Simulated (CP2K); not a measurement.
# Inner-shell spectrum of acetyl fluoride, part 2 of 2

Aim: the absorption lines of gas-phase acetyl fluoride (F K and C K edges), atom by atom, and how they depend on functional, basis and the core-level correction.

CP2K 2026.2; core excitations of acetyl fluoride by linear-response TDDFT with core-valence separation.

So far. Step 2 (Geometry): The optimisation converged. Bond lengths (Å): C1–C2 1.497, C2–F3 1.399, C2–O4 1.197, C–H 1.094 to 1.100. Step 4 (GW2X correction, F K edge): Against PBEh(45%) in aug-cc-pVDZ, the leading line moves by +5.98 eV, to 688.20 eV.

## Step 6: GW2X correction, C K edge

Level of this step: core excitations by linear-response TDDFT with core-valence separation, all-electron GAPW, PBEh(45%), GW2X correction of the core level (CP2K).

Changed: GW2X switched on. The orbitals of the earlier run with this functional and basis are copied in, so most of the SCF is skipped.

The input, run.inp:

```
&GLOBAL
  PROJECT mol
  RUN_TYPE ENERGY
  PRINT_LEVEL LOW
  PREFERRED_DIAG_LIBRARY SCALAPACK
&END GLOBAL
&FORCE_EVAL
  &DFT
    BASIS_SET_FILE_NAME EMSL_BASIS_SETS
    POTENTIAL_FILE_NAME POTENTIAL
    AUTO_BASIS RI_XAS MEDIUM
    CHARGE 0
    &MGRID
      CUTOFF 300
      REL_CUTOFF 50
      NGRIDS 5
    &END MGRID
    &QS
      METHOD GAPW
    &END QS
    &POISSON
      PERIODIC NONE
      PSOLVER WAVELET
    &END POISSON
    &SCF
      SCF_GUESS RESTART
      EPS_SCF 1.0E-07
      MAX_SCF 60
    &END SCF
    &XC
      &XC_FUNCTIONAL
        &HYB_GGA_XC_PBEH
          _BETA 0.45
        &END HYB_GGA_XC_PBEH
      &END XC_FUNCTIONAL
      &HF
        FRACTION 0.45
        &MEMORY
          MAX_MEMORY 3600
        &END MEMORY
      &END HF
    &END XC
    &XAS_TDP
      &DONOR_STATES
        DEFINE_EXCITED BY_INDEX
        ATOM_LIST 1 2
        STATE_TYPES 1s 1s
        N_SEARCH 4
        LOCALIZE
      &END DONOR_STATES
      TAMM_DANCOFF T
      N_EXCITED 30
      GRID C 150 200
      &KERNEL
        RI_REGION 3
        &XC_FUNCTIONAL
          &HYB_GGA_XC_PBEH
            _BETA 0.45
          &END HYB_GGA_XC_PBEH
        &END XC_FUNCTIONAL
        &EXACT_EXCHANGE
          FRACTION 0.45
        &END EXACT_EXCHANGE
      &END KERNEL
      &GW2X
      &END GW2X
    &END XAS_TDP
    &LOCALIZE
    &END LOCALIZE
  &END DFT
  &SUBSYS
    &CELL
      ABC 11 11 11
      PERIODIC NONE
    &END CELL
    &TOPOLOGY
      &CENTER_COORDINATES
      &END CENTER_COORDINATES
    &END TOPOLOGY
    &COORD
      C    -0.649152   -0.136578   -0.025647
      C     0.792399    0.267578   -0.004124
      F     1.629751   -0.845507    0.123748
      O     1.262660    1.366942   -0.062440
      H    -1.065729    0.025970    0.979118
      H    -0.774966   -1.190040   -0.290581
      H    -1.194962    0.511635   -0.720073
    &END COORD
    &KIND C
      BASIS_SET aug-cc-pVDZ
      POTENTIAL ALL
    &END KIND
    &KIND F
      BASIS_SET aug-cc-pVDZ
      POTENTIAL ALL
    &END KIND
    &KIND O
      BASIS_SET aug-cc-pVDZ
      POTENTIAL ALL
    &END KIND
    &KIND H
      BASIS_SET aug-cc-pVDZ
      POTENTIAL ALL
    &END KIND
  &END SUBSYS
&END FORCE_EVAL
```

Command:

```console
$ OMP_NUM_THREADS=2 cp2k.psmp -i run.inp -o run.out
```

Numbers of over 12 decimals in the logs are rounded to 6 here.

Output:

```text
 [... SCF ...]
 Total energy:                                              -252.868569
 [...]
  # Start of calculations for donor state of type 1s for atom   1 of kind C
    The following localized MO(s) have been associated with the donor state(s)
    based on the overlap with the components of a minimal STO basis:
                                             Spin   MO index     overlap(sum)
                                                1          4          0.99193
[...]
3                        0.004721
      Final GW2X shift for this donor MO (eV):   7.205187
    Calculations done:
    First singlet XAS excitation energy (eV):                291.011025
    Ionization potentials for XPS (GW2X):                    298.270378
  !===========================================================================!
  !     End of TDDFPT driven X-rays absorption spectroscopy calculations      !
  !===========================================================================!
 ENERGY| Total FORCE_EVAL ( QS ) energy [hartree]           -251.815571
```

Elapsed: 15 s, on 2 threads of Arm Neoverse V1, shared host; peak memory 1.1 GiB; 24 s of CPU time.

The closing ENERGY line (-251.816 Ha) differs from the SCF total energy (-252.869 Ha); it is printed after the GW2X step and isn't used here.

Against PBEh(45%) in aug-cc-pVDZ, the leading lines move by +6.68 eV (C1, to 291.99) and +7.20 eV (C2, to 291.01).

| atom | GW2X shift (eV) | core ionisation energy (eV) | leading line (eV) | term value (eV) |
| --- | --- | --- | --- | --- |
| C1 | 6.68 | 293.67 | 291.99 | 1.68 |
| C2 | 7.21 | 298.27 | 291.01 | 7.26 |

## Step 7: Another functional, F K edge

Changed: functional from PBEh(45%) to PBE.

The input, run.inp:

```
&GLOBAL
  PROJECT mol
  RUN_TYPE ENERGY
  PRINT_LEVEL LOW
  PREFERRED_DIAG_LIBRARY SCALAPACK
&END GLOBAL
&FORCE_EVAL
  &DFT
    BASIS_SET_FILE_NAME EMSL_BASIS_SETS
    POTENTIAL_FILE_NAME POTENTIAL
    AUTO_BASIS RI_XAS MEDIUM
    CHARGE 0
    &MGRID
      CUTOFF 300
      REL_CUTOFF 50
      NGRIDS 5
    &END MGRID
    &QS
      METHOD GAPW
    &END QS
    &POISSON
      PERIODIC NONE
      PSOLVER WAVELET
    &END POISSON
    &SCF
      SCF_GUESS ATOMIC
      EPS_SCF 1.0E-07
      MAX_SCF 60
    &END SCF
    &XC
      &XC_FUNCTIONAL
        &PBE
        &END PBE
      &END XC_FUNCTIONAL
    &END XC
    &XAS_TDP
      &DONOR_STATES
        DEFINE_EXCITED BY_INDEX
        ATOM_LIST 3
        STATE_TYPES 1s
        N_SEARCH 4
        LOCALIZE
      &END DONOR_STATES
      TAMM_DANCOFF T
      N_EXCITED 30
      GRID F 150 200
      &KERNEL
        RI_REGION 3
        &XC_FUNCTIONAL
          &PBE
          &END PBE
        &END XC_FUNCTIONAL
      &END KERNEL
    &END XAS_TDP
    &LOCALIZE
    &END LOCALIZE
  &END DFT
  &SUBSYS
    &CELL
      ABC 11 11 11
      PERIODIC NONE
    &END CELL
    &TOPOLOGY
      &CENTER_COORDINATES
      &END CENTER_COORDINATES
    &END TOPOLOGY
    &COORD
      C    -0.649152   -0.136578   -0.025647
      C     0.792399    0.267578   -0.004124
      F     1.629751   -0.845507    0.123748
      O     1.262660    1.366942   -0.062440
      H    -1.065729    0.025970    0.979118
      H    -0.774966   -1.190040   -0.290581
      H    -1.194962    0.511635   -0.720073
    &END COORD
    &KIND C
      BASIS_SET aug-cc-pVDZ
      POTENTIAL ALL
    &END KIND
    &KIND F
      BASIS_SET aug-cc-pVDZ
      POTENTIAL ALL
    &END KIND
    &KIND O
      BASIS_SET aug-cc-pVDZ
      POTENTIAL ALL
    &END KIND
    &KIND H
      BASIS_SET aug-cc-pVDZ
      POTENTIAL ALL
    &END KIND
  &END SUBSYS
&END FORCE_EVAL
```

Output:

```text
 [... SCF ...]
 Total energy:                                              -252.861001
 [...]
  # Start of calculations for donor state of type 1s for atom   3 of kind F
    The following localized MO(s) have been associated with the donor state(s)
    based on the overlap with the components of a minimal STO basis:
                                             Spin   MO index     overlap(sum)
                                                1          1          0.99760
    The next best overlap for spin 1 is 0.00000 for MO with index    1
    Mulliken population analysis retricted to the associated MO(s) yields:
                                                  Spin  MO index     charge
                                                     1         1      0.998
    Calculations done:
    First singlet XAS excitation energy (eV):                659.532501
  !===========================================================================!
  !     End of TDDFPT driven X-rays absorption spectroscopy calculations      !
  !===========================================================================!
 ENERGY| Total FORCE_EVAL ( QS ) energy [hartree]           -252.861001
```

Wall time 22 s (2 threads); peak memory 0.9 GiB.

Against PBEh(45%) in aug-cc-pVDZ, the leading line moves by -22.69 eV, to 659.53 eV; the strength of F3's goes from 0.0116 to 0.0074. The next line of F3 over the strength cut lies 3.95 eV higher, against 1.45.

## Step 8: Another functional, C K edge

Changed: functional from PBEh(45%) to PBE. The orbitals of the earlier run with this functional and basis are copied in, so most of the SCF is skipped.

The input, run.inp:

```
&GLOBAL
  PROJECT mol
  RUN_TYPE ENERGY
  PRINT_LEVEL LOW
  PREFERRED_DIAG_LIBRARY SCALAPACK
&END GLOBAL
&FORCE_EVAL
  &DFT
    BASIS_SET_FILE_NAME EMSL_BASIS_SETS
    POTENTIAL_FILE_NAME POTENTIAL
    AUTO_BASIS RI_XAS MEDIUM
    CHARGE 0
    &MGRID
      CUTOFF 300
      REL_CUTOFF 50
      NGRIDS 5
    &END MGRID
    &QS
      METHOD GAPW
    &END QS
    &POISSON
      PERIODIC NONE
      PSOLVER WAVELET
    &END POISSON
    &SCF
      SCF_GUESS RESTART
      EPS_SCF 1.0E-07
      MAX_SCF 60
    &END SCF
    &XC
      &XC_FUNCTIONAL
        &PBE
        &END PBE
      &END XC_FUNCTIONAL
    &END XC
    &XAS_TDP
      &DONOR_STATES
        DEFINE_EXCITED BY_INDEX
        ATOM_LIST 1 2
        STATE_TYPES 1s 1s
        N_SEARCH 4
        LOCALIZE
      &END DONOR_STATES
      TAMM_DANCOFF T
      N_EXCITED 30
      GRID C 150 200
      &KERNEL
        RI_REGION 3
        &XC_FUNCTIONAL
          &PBE
          &END PBE
        &END XC_FUNCTIONAL
      &END KERNEL
    &END XAS_TDP
    &LOCALIZE
    &END LOCALIZE
  &END DFT
  &SUBSYS
    &CELL
      ABC 11 11 11
      PERIODIC NONE
    &END CELL
    &TOPOLOGY
      &CENTER_COORDINATES
      &END CENTER_COORDINATES
    &END TOPOLOGY
    &COORD
      C    -0.649152   -0.136578   -0.025647
      C     0.792399    0.267578   -0.004124
      F     1.629751   -0.845507    0.123748
      O     1.262660    1.366942   -0.062440
      H    -1.065729    0.025970    0.979118
      H    -0.774966   -1.190040   -0.290581
      H    -1.194962    0.511635   -0.720073
    &END COORD
    &KIND C
      BASIS_SET aug-cc-pVDZ
      POTENTIAL ALL
    &END KIND
    &KIND F
      BASIS_SET aug-cc-pVDZ
      POTENTIAL ALL
    &END KIND
    &KIND O
      BASIS_SET aug-cc-pVDZ
      POTENTIAL ALL
    &END KIND
    &KIND H
      BASIS_SET aug-cc-pVDZ
      POTENTIAL ALL
    &END KIND
  &END SUBSYS
&END FORCE_EVAL
```

Output:

```text
 [... SCF ...]
 Total energy:                                              -252.861001
 [...]
  # Start of calculations for donor state of type 1s for atom   1 of kind C
    The following localized MO(s) have been associated with the donor state(s)
    based on the overlap with the components of a minimal STO basis:
                                             Spin   MO index     overlap(sum)
                                                1          4          0.98878
[...]
Mulliken population analysis retricted to the associated MO(s) yields:
                                                  Spin  MO index     charge
                                                     1         3      0.996
    Calculations done:
    First singlet XAS excitation energy (eV):                272.320260
  !===========================================================================!
  !     End of TDDFPT driven X-rays absorption spectroscopy calculations      !
  !===========================================================================!
 ENERGY| Total FORCE_EVAL ( QS ) energy [hartree]           -252.861001
```

It took 8.7 s on 2 threads; peak memory 0.91 GiB.

Against PBEh(45%) in aug-cc-pVDZ, the leading line moves by -11.49 eV, to 272.32 eV; the strength of C2's goes from 0.0782 to 0.0493. For C1 the rule picks another line of the list in the two runs, so no shift is given. The next line of C2 over the strength cut lies 2.18 eV higher, against 4.57.

## Step 9: Another basis, F K edge

Changed: basis from aug-cc-pVDZ to 6-31G*.

The input, run.inp:

```
&GLOBAL
  PROJECT mol
  RUN_TYPE ENERGY
  PRINT_LEVEL LOW
  PREFERRED_DIAG_LIBRARY SCALAPACK
&END GLOBAL
&FORCE_EVAL
  &DFT
    BASIS_SET_FILE_NAME EMSL_BASIS_SETS
    POTENTIAL_FILE_NAME POTENTIAL
    AUTO_BASIS RI_XAS MEDIUM
    CHARGE 0
    &MGRID
      CUTOFF 300
      REL_CUTOFF 50
      NGRIDS 5
    &END MGRID
    &QS
      METHOD GAPW
    &END QS
    &POISSON
      PERIODIC NONE
      PSOLVER WAVELET
    &END POISSON
    &SCF
      SCF_GUESS ATOMIC
      EPS_SCF 1.0E-07
      MAX_SCF 60
    &END SCF
    &XC
      &XC_FUNCTIONAL
        &HYB_GGA_XC_PBEH
          _BETA 0.45
        &END HYB_GGA_XC_PBEH
      &END XC_FUNCTIONAL
      &HF
        FRACTION 0.45
        &MEMORY
          MAX_MEMORY 3600
        &END MEMORY
      &END HF
    &END XC
    &XAS_TDP
      &DONOR_STATES
        DEFINE_EXCITED BY_INDEX
        ATOM_LIST 3
        STATE_TYPES 1s
        N_SEARCH 4
        LOCALIZE
      &END DONOR_STATES
      TAMM_DANCOFF T
      N_EXCITED 30
      GRID F 150 200
      &KERNEL
        RI_REGION 3
        &XC_FUNCTIONAL
          &HYB_GGA_XC_PBEH
            _BETA 0.45
          &END HYB_GGA_XC_PBEH
        &END XC_FUNCTIONAL
        &EXACT_EXCHANGE
          FRACTION 0.45
        &END EXACT_EXCHANGE
      &END KERNEL
    &END XAS_TDP
    &LOCALIZE
    &END LOCALIZE
  &END DFT
  &SUBSYS
    &CELL
      ABC 11 11 11
      PERIODIC NONE
    &END CELL
    &TOPOLOGY
      &CENTER_COORDINATES
      &END CENTER_COORDINATES
    &END TOPOLOGY
    &COORD
      C    -0.649152   -0.136578   -0.025647
      C     0.792399    0.267578   -0.004124
      F     1.629751   -0.845507    0.123748
      O     1.262660    1.366942   -0.062440
      H    -1.065729    0.025970    0.979118
      H    -0.774966   -1.190040   -0.290581
      H    -1.194962    0.511635   -0.720073
    &END COORD
    &KIND C
      BASIS_SET 6-31G*
      POTENTIAL ALL
    &END KIND
    &KIND F
      BASIS_SET 6-31G*
      POTENTIAL ALL
    &END KIND
    &KIND O
      BASIS_SET 6-31G*
      POTENTIAL ALL
    &END KIND
    &KIND H
      BASIS_SET 6-31G*
      POTENTIAL ALL
    &END KIND
  &END SUBSYS
&END FORCE_EVAL
```

Output:

```text
 [... SCF ...]
 Total energy:                                              -252.826950
 [...]
  # Start of calculations for donor state of type 1s for atom   3 of kind F
    The following localized MO(s) have been associated with the donor state(s)
    based on the overlap with the components of a minimal STO basis:
                                             Spin   MO index     overlap(sum)
                                                1          1          0.99902
    The next best overlap for spin 1 is 0.00000 for MO with index    1
    Mulliken population analysis retricted to the associated MO(s) yields:
                                                  Spin  MO index     charge
                                                     1         1      0.999
    Calculations done:
    First singlet XAS excitation energy (eV):                681.947920
  !===========================================================================!
  !     End of TDDFPT driven X-rays absorption spectroscopy calculations      !
  !===========================================================================!
 ENERGY| Total FORCE_EVAL ( QS ) energy [hartree]           -252.826950
```

Wall time 16 s (2 threads); peak memory 0.97 GiB; 25 s of CPU time.

For F3 the rule picks another line of the list in the two runs, so no shift is given.

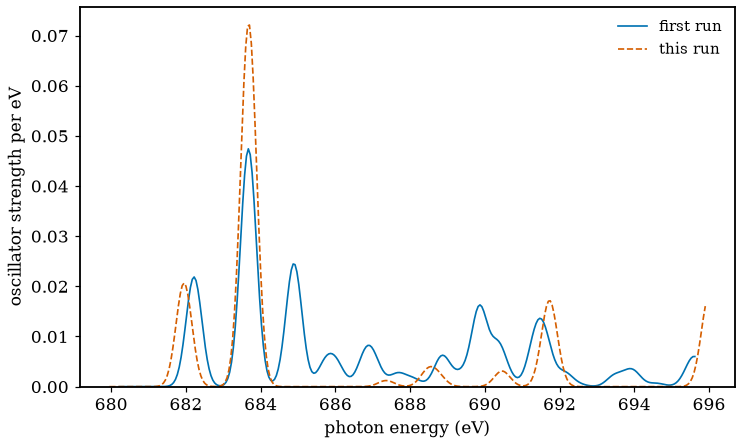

This run beside the first.

## Step 10: Another basis, C K edge

Changed: basis from aug-cc-pVDZ to 6-31G*. The orbitals of the earlier run with this functional and basis are copied in, so most of the SCF is skipped.

The input, run.inp:

```
&GLOBAL
  PROJECT mol
  RUN_TYPE ENERGY
  PRINT_LEVEL LOW
  PREFERRED_DIAG_LIBRARY SCALAPACK
&END GLOBAL
&FORCE_EVAL
  &DFT
    BASIS_SET_FILE_NAME EMSL_BASIS_SETS
    POTENTIAL_FILE_NAME POTENTIAL
    AUTO_BASIS RI_XAS MEDIUM
    CHARGE 0
    &MGRID
      CUTOFF 300
      REL_CUTOFF 50
      NGRIDS 5
    &END MGRID
    &QS
      METHOD GAPW
    &END QS
    &POISSON
      PERIODIC NONE
      PSOLVER WAVELET
    &END POISSON
    &SCF
      SCF_GUESS RESTART
      EPS_SCF 1.0E-07
      MAX_SCF 60
    &END SCF
    &XC
      &XC_FUNCTIONAL
        &HYB_GGA_XC_PBEH
          _BETA 0.45
        &END HYB_GGA_XC_PBEH
      &END XC_FUNCTIONAL
      &HF
        FRACTION 0.45
        &MEMORY
          MAX_MEMORY 3600
        &END MEMORY
      &END HF
    &END XC
    &XAS_TDP
      &DONOR_STATES
        DEFINE_EXCITED BY_INDEX
        ATOM_LIST 1 2
        STATE_TYPES 1s 1s
        N_SEARCH 4
        LOCALIZE
      &END DONOR_STATES
      TAMM_DANCOFF T
      N_EXCITED 30
      GRID C 150 200
      &KERNEL
        RI_REGION 3
        &XC_FUNCTIONAL
          &HYB_GGA_XC_PBEH
            _BETA 0.45
          &END HYB_GGA_XC_PBEH
        &END XC_FUNCTIONAL
        &EXACT_EXCHANGE
          FRACTION 0.45
        &END EXACT_EXCHANGE
      &END KERNEL
    &END XAS_TDP
    &LOCALIZE
    &END LOCALIZE
  &END DFT
  &SUBSYS
    &CELL
      ABC 11 11 11
      PERIODIC NONE
    &END CELL
    &TOPOLOGY
      &CENTER_COORDINATES
      &END CENTER_COORDINATES
    &END TOPOLOGY
    &COORD
      C    -0.649152   -0.136578   -0.025647
      C     0.792399    0.267578   -0.004124
      F     1.629751   -0.845507    0.123748
      O     1.262660    1.366942   -0.062440
      H    -1.065729    0.025970    0.979118
      H    -0.774966   -1.190040   -0.290581
      H    -1.194962    0.511635   -0.720073
    &END COORD
    &KIND C
      BASIS_SET 6-31G*
      POTENTIAL ALL
    &END KIND
    &KIND F
      BASIS_SET 6-31G*
      POTENTIAL ALL
    &END KIND
    &KIND O
      BASIS_SET 6-31G*
      POTENTIAL ALL
    &END KIND
    &KIND H
      BASIS_SET 6-31G*
      POTENTIAL ALL
    &END KIND
  &END SUBSYS
&END FORCE_EVAL
```

Output:

```text
 [... SCF ...]
 Total energy:                                              -252.826950
 [...]
  # Start of calculations for donor state of type 1s for atom   1 of kind C
    The following localized MO(s) have been associated with the donor state(s)
    based on the overlap with the components of a minimal STO basis:
                                             Spin   MO index     overlap(sum)
                                                1          4          0.99744
[...]
Mulliken population analysis retricted to the associated MO(s) yields:
                                                  Spin  MO index     charge
                                                     1         3      1.001
    Calculations done:
    First singlet XAS excitation energy (eV):                283.848865
  !===========================================================================!
  !     End of TDDFPT driven X-rays absorption spectroscopy calculations      !
  !===========================================================================!
 ENERGY| Total FORCE_EVAL ( QS ) energy [hartree]           -252.826950
```

Elapsed: 7.5 s, on 2 threads; peak memory 0.98 GiB; 12 s of CPU time.

Against PBEh(45%) in aug-cc-pVDZ, the leading line moves by +0.04 eV, to 283.85 eV. For C1 the rule picks another line of the list in the two runs, so no shift is given. The next line of C2 over the strength cut lies 5.11 eV higher, against 4.57.

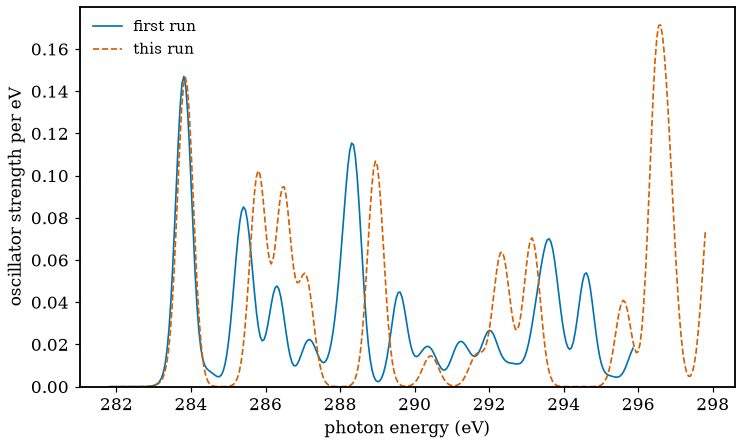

This run beside the first.

## Step 11: The F K edge level by level

| level | exact exchange (%) | F3 (eV) |
| --- | --- | --- |
| PBE | 0 | 659.53 |
| PBEh(45%) | 45 | 682.22 |
| PBEh(45%) + GW2X | 45 | 688.20 |

Leading lines.

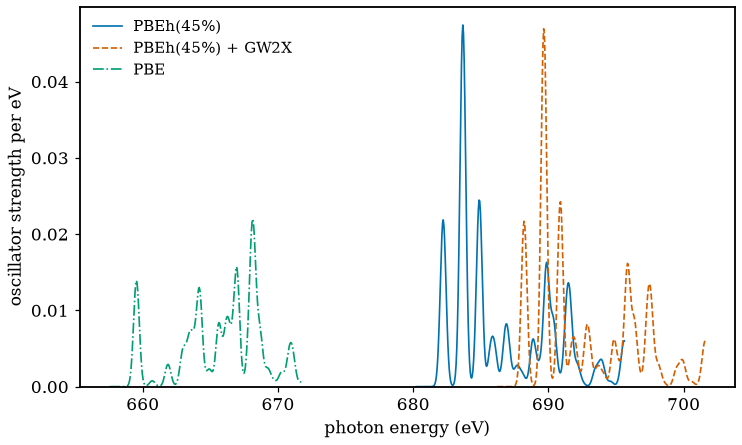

The spectrum at each level.

## Step 12: The C K edge level by level

| level | exact exchange (%) | C1 (eV) | C2 (eV) |
| --- | --- | --- | --- |
| PBE | 0 | 270.83 | 272.32 |
| PBEh(45%) | 45 | 285.31* | 283.81 |
| PBEh(45%) + GW2X | 45 | 291.99* | 291.01 |

Leading lines; a star marks one with a weaker line over the strength cut below it.

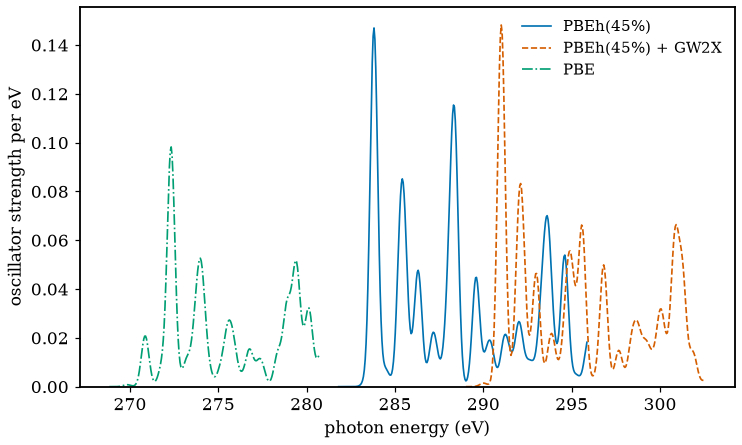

The spectrum at each level.

## Step 13: What came out

```json
{
  "F 1s ionisation energy, PBEh(45%) + GW2X": "F3 692.40 eV",
  "C 1s ionisation energy, PBEh(45%) + GW2X": "C1 293.67 and C2 298.27 eV",
  "F K edge, leading lines, PBEh(45%) + GW2X": "F3 688.20 eV",
  "C K edge, leading lines, PBEh(45%) + GW2X": "C1 291.99 eV and C2 291.01 eV"
}
```

What this shows: At the F K edge the leading line of F3 moves from 659.5 eV (PBE) to 682.2 eV (PBEh(45%)); with GW2X it lies at 688.2 eV (PBEh(45%)). At PBEh(45%) + GW2X the leading lines run from C2 (bonded to C, F and O) to C1 (bonded to C and 3 H) over 0.98 eV. Lines are vertical, at one geometry, with no vibrational structure. GW2X ionisation energies and lines can be off by 1 to 2 eV either way, and a good line position may hide errors that cancel. These values hold no scalar relativity, about 0.7 eV for F 1s. Rydberg lines, and the discretised continuum above threshold, depend on the basis and the box.

[Banner, clock and machine lines of the logs are left out without a mark of their own.]

[Logs are printed without paths, hosts, clocks, repeated set-up lines and the standing remarks that a program may print on its own settings, such as how far it seeks lower states.]

[Hosts, paths, dates, database ids (printed as entryN), source tags and the programs' standing remarks are cut or masked in the printed files.]
